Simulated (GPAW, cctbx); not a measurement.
# What bonds do to a routine refinement of Ca₃TlN

Ca₃TlN in the cubic space group Pm3̄m, with a = 4.954 Å. X-ray intensities were simulated from a PBE density from GPAW (a 550 eV cutoff and 5 × 5 × 5 k-points), with known thermal motion and noise (60,000 counts for the strongest reflection, and 0.5 % on top), and then refined in cctbx with spherical atoms, as is usual. The goodness of fit tells how far the misfit exceeds the noise, for three ranges of the data; d is the spacing of the reflecting planes.

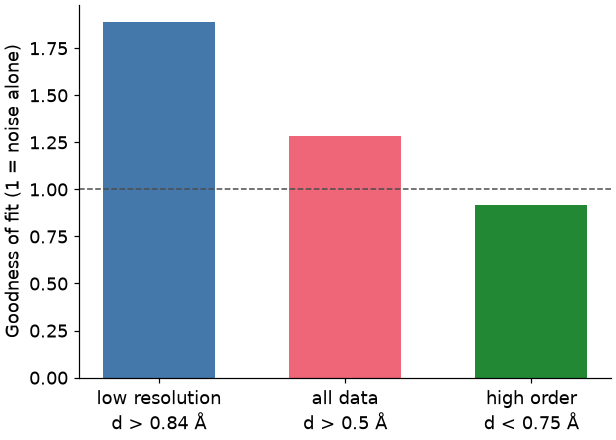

With the low-resolution data alone the goodness of fit is 1.9, with the high-order data 0.9. Electrons moved by bonding scatter mostly to low angles, and spherical atoms can't follow them there. In all three fits the displacement parameters stay within 5 % or three standard uncertainties of the true ones.

The run says nothing on whether this crystal structure is the stable one.

What the underlying runs cost (Ca3TlN), on shared hosts:

| program | run | level | atoms | k-mesh | cutoff | hardware | runs | wall time |
| --- | --- | --- | --- | --- | --- | --- | --- | --- |
| GPAW | SCF and density | PBE | 5 | 5×5×5 | 550 eV | 4 MPI ranks of Arm Neoverse V1 | 1 | 15 s |
| cctbx | simulated reflections | – | – | – | – | 1 thread of Arm Neoverse V1 | 1 | 0.4 s |
| cctbx | refinement | – | – | – | – | 1 thread of Arm Neoverse V1 | 3 | 0.44 to 0.58 s each |

Each time is that of one step. Some steps read the files of earlier runs, which need not all be listed here.
